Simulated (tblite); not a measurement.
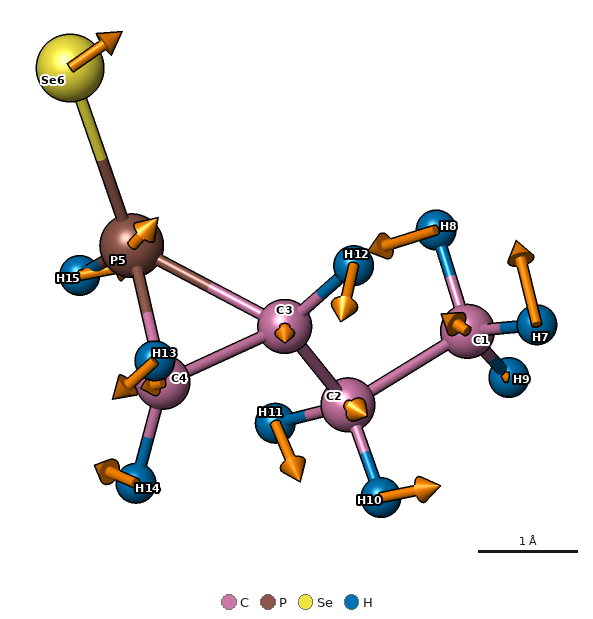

A relaxation of C$_{4}$H$_{9}$PSe. The starting structure is drawn; orange arrows show the displacements, magnified 2 times. The two geometries are superimposed by the best rigid fit.

The picture is a ball-and-stick view, seen at a tilt.

All numbers below come from GFN2-xTB geometry optimisation, gas phase in tblite 0.8.0. 

**Which element moves most?**

Hydrogen: up to 0.52 Å, against 0.33 Å for selenium.

**What happened in the run?**

Over 81 geometry steps the energy falls by 8.74 kcal/mol. H7 moves most after the best rigid fit: 0.52 Å. Largest moves by element: H 0.52 Å, Se 0.33 Å, P 0.23 Å, C 0.20 Å. Among the contacts that change: P5–Se6 2.146 → 2.086 Å, P5–H15 1.428 → 1.392 Å, C1–H8 1.124 → 1.090 Å, C4–H13 1.110 → 1.083 Å. Bond angles that change, for instance: C4–P5–H15 117.2° → 103.6°, C3–P5–H15 116.8° → 104.9°, C4–P5–Se6 115.1° → 125.1°. Among other motions, torsion angles change about C2–C3 by about 25°. Cost: 0.47 s on 1 thread of Arm Neoverse V1, on a shared host.
